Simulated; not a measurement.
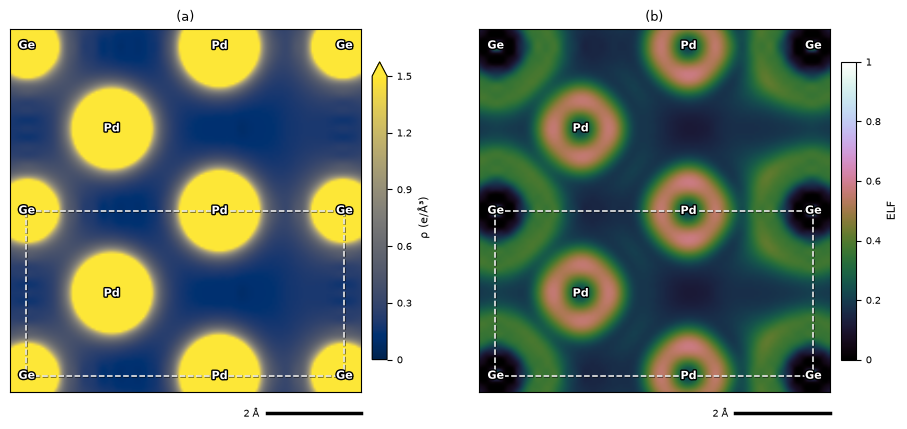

GePd₂. (a) valence electron density; (b) ELF on the (010) plane of the conventional cell.

Space group P-62m; a generated structure, not necessarily the stable one.

Theory: DFT PBE, scalar-relativistic, plane waves, PAW.

Core electrons are frozen (PAW), and the valence fields are smoothed inside the atomic spheres.

```cif
data_structure
_symmetry_space_group_name_H-M 'P 1'
_symmetry_Int_Tables_number 1
_cell_length_a 6.7561
_cell_length_b 6.7561
_cell_length_c 3.5116
_cell_angle_alpha 90.000
_cell_angle_beta 90.000
_cell_angle_gamma 120.000
_cell_volume 138.81
loop_
_atom_site_label
_atom_site_type_symbol
_atom_site_fract_x
_atom_site_fract_y
_atom_site_fract_z
_atom_site_occupancy
Ge1 Ge 0.00000 0.00000 0.50000 1
Ge2 Ge 0.66667 0.33333 0.00000 1
Ge3 Ge 0.33333 0.66667 0.00000 1
Pd1 Pd 0.26829 0.00000 0.00000 1
Pd2 Pd 0.73171 0.73171 0.00000 1
Pd3 Pd 0.00000 0.26829 0.00000 1
Pd4 Pd 0.39213 0.39213 0.50000 1
Pd5 Pd 0.00000 0.60787 0.50000 1
Pd6 Pd 0.60787 0.00000 0.50000 1
```

Read the bonding off the picture.

The section cuts through Ge and Pd sites. Ge–Pd (2.52 Å): ρ is about 0.42 e/Å³ halfway; the ELF is about 0.30 at the midpoint (no shared electron pair shows on this line). Ge–Pd (2.65 Å): ρ is about 0.34 e/Å³ halfway; the ELF is about 0.30 at the midpoint; no localised pair shows between them. Between the atoms the lowest density in this plane is 0.1 e/Å³. The features right at Pd lie inside the PAW spheres, where the map follows smoothed inner orbitals and isn't to be read closely.

Does the calculation make it a metal, or give it a gap?

It is metallic or semimetallic at this level of theory: no gap opens.

Time and hardware: a run of the PBE single point behind this (9 atoms in its input) took 2.6 min (wall time) on one thread of Intel Xeon 6975P-C (Granite Rapids), with a peak memory of 1.2 GiB. Command: `dft run input.yaml --threads 1 --pin off --max-ram 2560MiB --backend cpu --events-out ev --progress --plain --runs-dir out`. The host was shared, so the time is rough. The program was a development build.
